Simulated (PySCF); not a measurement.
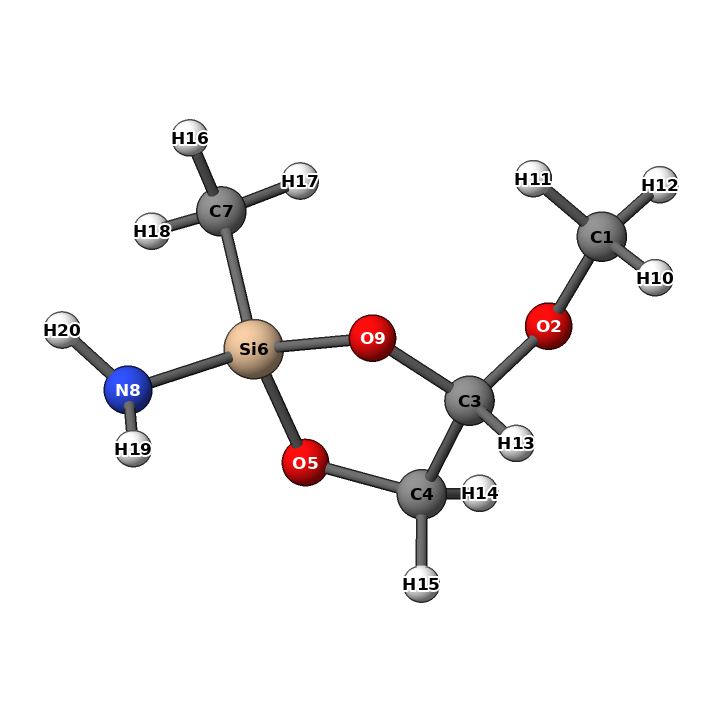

The questions are on isotropic NMR shieldings of the H atoms. The computed structure is the end point of a GFN2-xTB optimisation. No frequency run is at hand to confirm it as a minimum. Level of theory: GIAO PBE0/pcSseg-1 NMR shielding, non-relativistic, gas phase (PySCF 2.14.0).

List the isotropic NMR shieldings of the H atoms.

```json
{"atom": "H10", "σ (ppm)": "28.64"}
{"atom": "H11", "σ (ppm)": "27.72"}
{"atom": "H12", "σ (ppm)": "28.07"}
{"atom": "H13", "σ (ppm)": "26.60"}
{"atom": "H14", "σ (ppm)": "27.62"}
{"atom": "H15", "σ (ppm)": "27.47"}
{"atom": "H16", "σ (ppm)": "31.76"}
{"atom": "H17", "σ (ppm)": "31.68"}
{"atom": "H18", "σ (ppm)": "31.49"}
{"atom": "H19", "σ (ppm)": "30.90"}
{"atom": "H20", "σ (ppm)": "30.88"}
```

The geometry is semi-empirical. Around Si such bond lengths and angles can be off by a tenth of an ångström or more and by several degrees, and values that hang on the shape move with them.

Time and hardware: the PBE0/pcSseg-1 NMR shielding run behind this (20 atoms in its input) needed 46 s of wall time on one thread of Arm Neoverse V1, with a peak memory of 1 GiB. The host was shared, so the time is rough.
